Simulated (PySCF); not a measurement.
C6H6NO2P

Input

```
{"job": {"kind": "nmr", "xc": "PBE0", "basis": "pcSseg-1"}, "charge": 0, "multiplicity": 1}
C      3.167860     0.799565    -0.044386
O      1.756006     0.744059    -0.153073
C      1.162400    -0.385084     0.272943
O      1.755801    -1.326874     0.731028
C     -0.294638    -0.270797     0.086838
C     -1.122001    -1.323270     0.458585
N     -2.433403    -1.364465     0.353960
C     -3.092859    -0.331489    -0.148643
C     -2.554647     0.855464    -0.605119
P     -0.856009     1.230707    -0.606169
H      3.470335     0.694471     0.999673
H      3.467028     1.769013    -0.434232
H      3.622790    -0.005655    -0.625076
H     -0.658285    -2.209187     0.879643
H     -4.168136    -0.476187    -0.187430
H     -3.229841     1.608673    -0.989952
```

Run with:

```sh
OMP_NUM_THREADS=1 python probes_run.py task.json out
```

Geometry: GFN2-xTB.

Computed with PySCF 2.14.0, PBE0/pcSseg-1, SCF density, gas phase, non-relativistic.

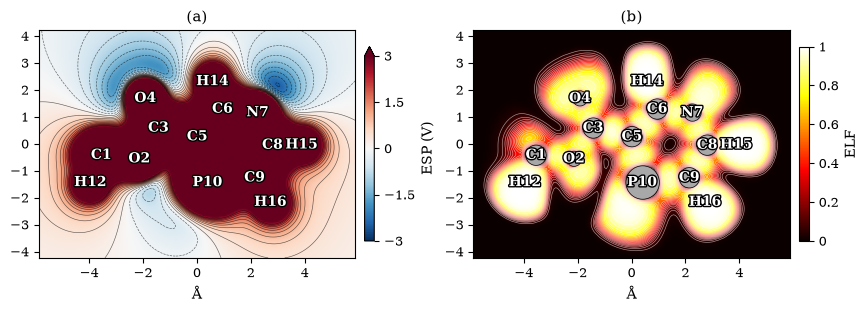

Figure 1. (a) molecular electrostatic potential; (b) electron localisation function on the plane of atoms N7, C6 and H14. Grey discs cover the atomic cores in the ELF map.

**Interpret the plot.**

- Atoms in the plane: C, O, N, P and H.
- C–O (1.20 Å): the ELF peaks at about 0.85 between the atoms; a multiple bond.
- C–N (1.32 Å): the ELF peaks at about 0.95 between the atoms: localised, covalent bonding.
- C–C (1.38 Å): the ELF peaks at about 0.95 between the atoms (localised, covalent bonding).
- C–P (1.74 Å): the ELF peaks at about 0.95 between the atoms, as expected for localised, covalent bonding.
- C–H (1.08 Å): the ELF climbs to about 1 towards the hydrogen, as it does in any bond to H: an ordinary covalent bond to hydrogen.
- The ELF also peaks beside P10, O2, O4 and N7, away from the bonds: lone-pair regions.
- In this plane, outside the dense part of the molecule, the potential is most negative (−2.4 V) near N7.

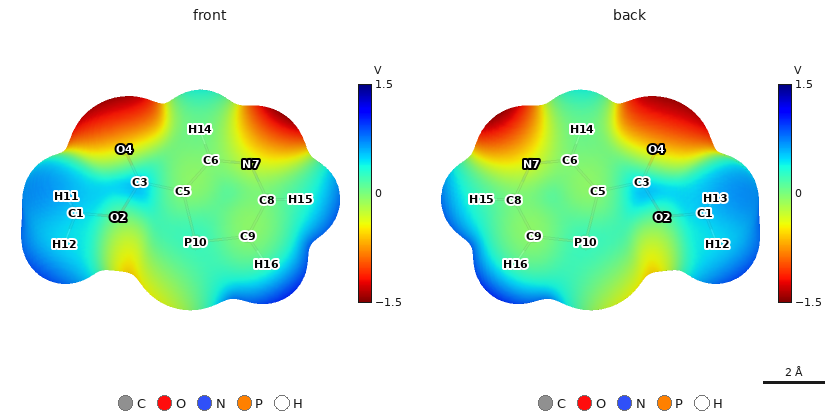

Figure 2. The molecular electrostatic potential painted on the density surface at 0.001 e/bohr³, seen from the front and from behind; the colour scale runs from red (negative) to blue (positive).

**Which sites attract a positive test charge, and which a negative one?**

A positive charge is drawn to the negative regions and a negative charge to the positive ones. The most negative region (about −1.4 V, or −32 kcal/mol for a unit charge) lies over O4 and N7, the most positive (about +1.0 V, or +23 kcal/mol for a unit charge) over H16.

**What dipole moment does the calculation give?**

Its dipole moment is 2.83 D.

The PBE0/pcSseg-1 NMR shielding run behind this (16 atoms in its input) took 2.1 min of wall time on one thread (processor not recorded).
